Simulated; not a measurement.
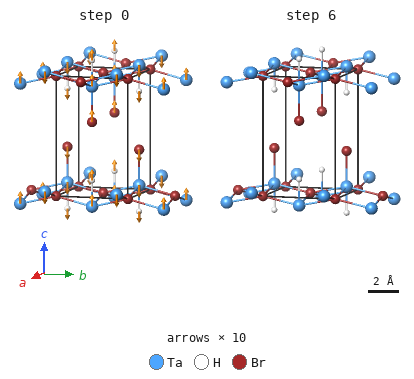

The structure of a crystal of TaHBr₂ (a generated structure, set up in P4/nmm) before (left) and after (right) a relaxation, at one scale. The orange arrows give the displacements (the part carried along by the change of the cell is left out), 10 times their true length.

A ball-and-stick model of the cell of the calculation, seen slightly off an axis.

Level of theory: DFT PBE, scalar-relativistic, plane waves, PAW.

Input file:
```yaml
crystal:
  lattice:
    - [5.1785659775, 0.0, 0.0]
    - [0.0, 5.1785659775, 0.0]
    - [0.0, 0.0, 8.3449410286]
  atoms:
    - { symbol: Ta, position: [0.0, 0.5, 0.9249046125] }
    - { symbol: Ta, position: [0.5, 0.0, 0.0750953875] }
    - { symbol: H, position: [0.5, 0.0, 0.8568690395] }
    - { symbol: H, position: [0.0, 0.5, 0.1431309605] }
    - { symbol: Br, position: [0.0, 0.5, 0.6282248202] }
    - { symbol: Br, position: [0.5, 0.0, 0.3717751798] }
    - { symbol: Br, position: [0.5, 0.5, 0.0] }
    - { symbol: Br, position: [0.0, 0.0, 0.0] }
basis:
  ecutwfc: 420
kpoints:
  mp_grid: { grid: [8, 8, 6] }
hamiltonian:
  xc: pbe
scf:
  occupations: { method: gaussian, width: 0.1 }
output:
  forces: true
  stress: true
  eigenvalues: true
relax:
  adjacent_minimum: "off"
  f_tol: 0.01
  max_steps: 80
  cell: { stress_tol: 0.05 }
```

Run as
```bash
dft run input.yaml --threads 1 --pin off --max-ram 2560MiB --backend cpu --events-out ev --progress --plain --runs-dir out
```

Question: What changed between the two?

Answer: The energy falls by 3.2 meV per atom in 4 accepted moves (6 points after the start). Largest force component: 0.28 eV/Å at the start, 0.0072 eV/Å at the end. The pressure goes from 0.10 to 0.02 GPa. The line search rejected the trial step at point 3 of the run, counted from 0. At 1 point the geometry stayed and the basis and grid were re-selected for the new cell (energy shift of 0.1 meV per atom at most each time). The largest moves relative to the cell, 0.089 Å, are those of Ta1, Ta2, Br5 and Br6. Br6 goes along −c. Largest moves by element: Br 0.089 Å, Ta 0.088 Å, H 0.081 Å. The drawn cell changes as follows: a = b 5.179 → 5.220 Å (+0.8 %), c 8.345 → 8.355 Å (+0.1 %); the volume changes by +1.7 %. Some distances before and after: Ta1–H4 1.821 → 1.816 Å. Among the angles between lasting bonds that change: Ta1–Br8–Ta1 152.8° → 156.6°, Br7–Ta2–Br7 152.8° → 156.6°. The space group stays P4/nmm (No. 129).

Limits of the set-up: without a dispersion correction the spacing of layers or molecules that only dispersion holds together is unreliable.

Timing: the PBE cell relaxation behind this (8 atoms in its input) took 3.7 min of wall time on one thread of Arm Neoverse V1, with a peak memory of 0.66 GiB. The host was shared with other jobs. The program was a development build.
